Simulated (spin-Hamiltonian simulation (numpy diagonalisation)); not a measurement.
# EPR of Cu²⁺ as the crystal turns

Each point is a computed resonance of Cu²⁺ in an elongated octahedron at 9.4 GHz for one direction of the field in the xy plane; larger points absorb more strongly. Spin S = 1/2; g⊥ = 2.0760 and g∥ = 2.3022; A(⁶³Cu) = −49.8, −18.3 and −537 MHz along x, y and z.

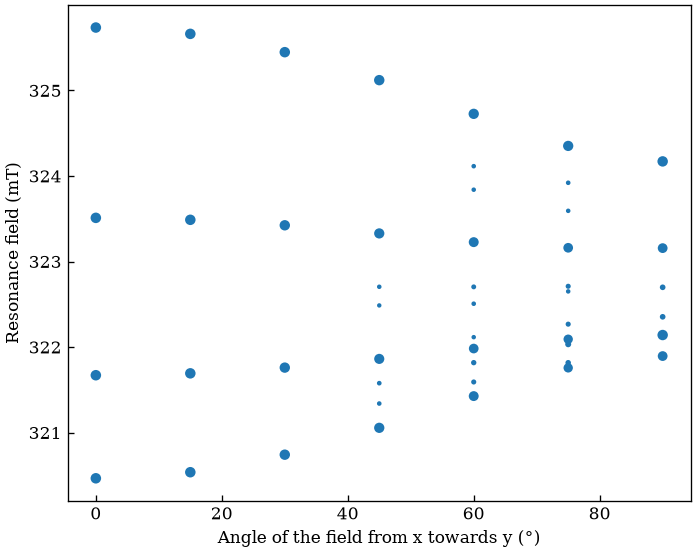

The ⁶³Cu nucleus, with spin 3/2, splits the resonance into four; weaker points in between are transitions in which the nuclear spin turns as well. With the field along x the lines run from 320.5 to 325.7 mT, so |A| = g μ_B ΔB/h = 51.0 MHz for a mean step of 1.76 mT.
